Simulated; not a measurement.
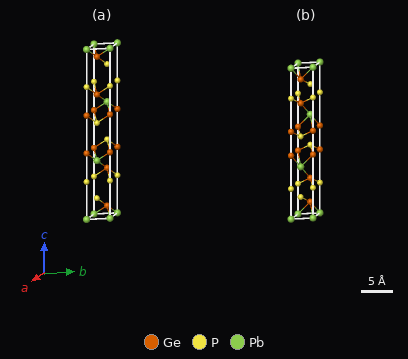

The structure of a crystal of Ge$_{2}$P$_{2}$Pb (built on the Bi2Te2S-166 type type) before (left) and after (right) a relaxation, at one scale.

The picture is a ball-and-stick view of the conventional cell (3 times the calculation's cell), seen slightly off an axis. Lengths and directions refer to the drawn axes.

Theory: DFT, PBEsol, plane waves, PAW. Settings: plane-wave cutoff 420 eV; k-point mesh 6 × 6 × 6; occupations fermi dirac; smearing width 0.03 eV; no spin polarisation; cell and atoms relaxed; force threshold 0.01 eV/Å; at most 120 steps.

> Describe what moved and what it gained.

The energy falls by 702 meV per atom in 12 accepted moves (14 points after the start). The largest force component goes from 3.7 to 0.00063 eV/Å. The pressure goes from −4.80 to −0.01 GPa. The line search rejected the trial step at point 8 of the run, counted from 0. At 1 point the geometry stayed and the basis and grid were re-selected for the new cell (energy shift of 0.6 meV per atom at most each time). The largest moves relative to the cell, 0.82 Å, are those of Ge atoms. By element the largest moves are Ge 0.82 Å, P 0.52 Å. Pb stays in place. The drawn cell changes as follows: a = b 3.937 → 3.685 Å (−6.4 %), c 28.790 → 25.551 Å (−11.2 %); the volume changes by −22.2 %. Near-neighbour distances that change, for instance: P–P 3.871 → 2.749 Å, Ge–P 2.800 → 2.419 Å, Ge–Pb 2.778 → 3.087 Å. Among the angles between lasting bonds that change: P–Ge–Pb 179.4° → 162.0°, Pb–Ge–Pb 90.2° → 73.3°, Ge–Pb–Ge 89.8° → 106.7°. The space group stays R-3m (No. 166).

Limits of the set-up: without a dispersion correction the spacing of layers or molecules that only dispersion holds together is unreliable.

Time and hardware: the PBEsol relaxation behind this (5 atoms in its input) needed 2.9 min on 2 threads of Intel Xeon at 2.5 GHz (Skylake/Cascade Lake), with a peak memory of 0.5 GiB. Command: `dft run input.yaml --threads 2 --pin off --max-ram 2211MiB --backend cpu --events-out ev --progress --plain --runs-dir out`. The host was shared, and the program was a development build.
